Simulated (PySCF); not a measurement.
## Electronic structure of C4H5N3Si in real space

The calculation's input:

```
{"job": {"kind": "nmr", "xc": "PBE0", "basis": "pcSseg-1"}, "charge": 0, "multiplicity": 1}
C     -1.659189    -2.382957     0.335294
C     -0.693739    -1.684471     0.190751
C      0.415359    -0.841163     0.020966
N      1.670823    -1.267881    -0.066036
N      2.373759    -0.169097    -0.215074
N      1.679985     0.947580    -0.232004
C      0.416087     0.578377    -0.084694
Si    -1.009827     1.790341    -0.039025
H     -2.495714    -3.002487     0.461754
H      3.378053    -0.185725    -0.309772
H     -1.694768     1.628909     1.246331
H     -1.920462     1.453498    -1.136451
H     -0.464755     3.135562    -0.189767
```

Command:

```sh
OMP_NUM_THREADS=1 python probes_run.py task.json out
```

Geometry: GFN2-xTB.

Computed with PBE0/pcSseg-1, SCF density, gas phase, non-relativistic in PySCF.

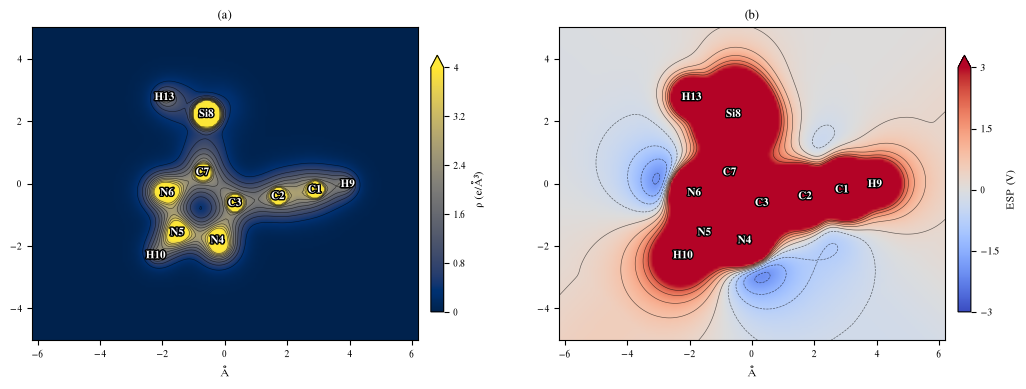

Figure 1. (a) total electron density; (b) molecular electrostatic potential on the plane of atoms C3, N4 and N5.

**Read the bonding off the picture.**

The section cuts through C, N, Si and H sites. C–C (1.20 Å): the density is about 2.7 e/Å³ at the midpoint. N–N (1.31 Å): ρ is about 2.7 e/Å³ halfway. C–N (1.32 Å): ρ is about 2.5 e/Å³ halfway. C–Si (1.87 Å): ρ at the midpoint is about 0.94 e/Å³. N–H (1.01 Å): ρ at the midpoint is about 3 e/Å³. In this plane, outside the dense part of the molecule, the potential is most negative (−2.0 V) near N4.

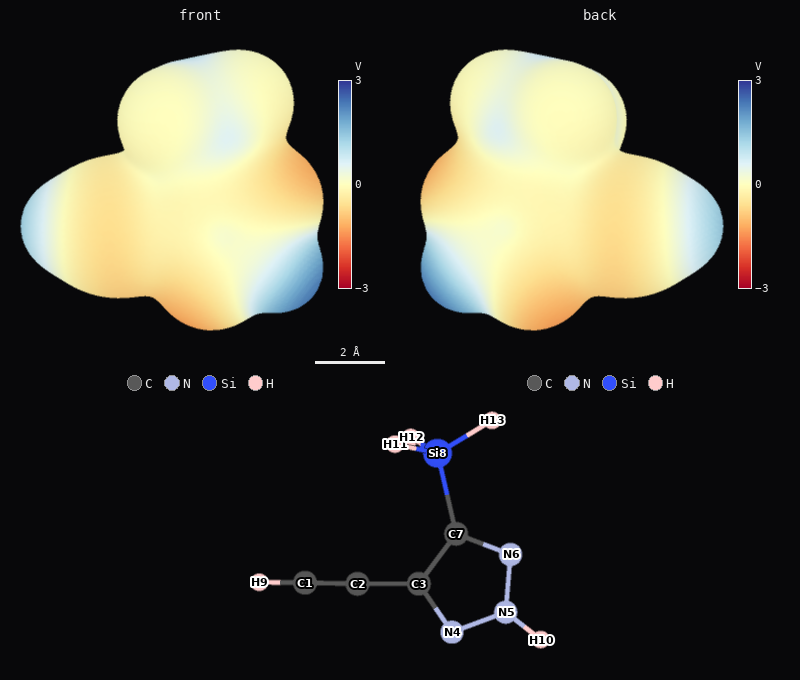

Figure 2. The molecular electrostatic potential painted on the density surface at 0.001 e/bohr³, seen from the front and from behind; the colour scale runs from red (negative) to blue (positive). The bare structure is drawn below in the same view.

**Describe the electrostatic potential map.**

The most negative region (about −1.3 V, or −30 kcal/mol for a unit charge) lies over N4, the most positive (about +2.3 V, or +53 kcal/mol for a unit charge) over H10. N4 is a likely acceptor of a hydrogen bond.

**What dipole moment does the calculation give?**

Its dipole moment is 0.32 D.

Time and hardware: the PBE0/pcSseg-1 NMR shielding run behind this (13 atoms in its input) took 83 s of wall time on one thread (processor not recorded).
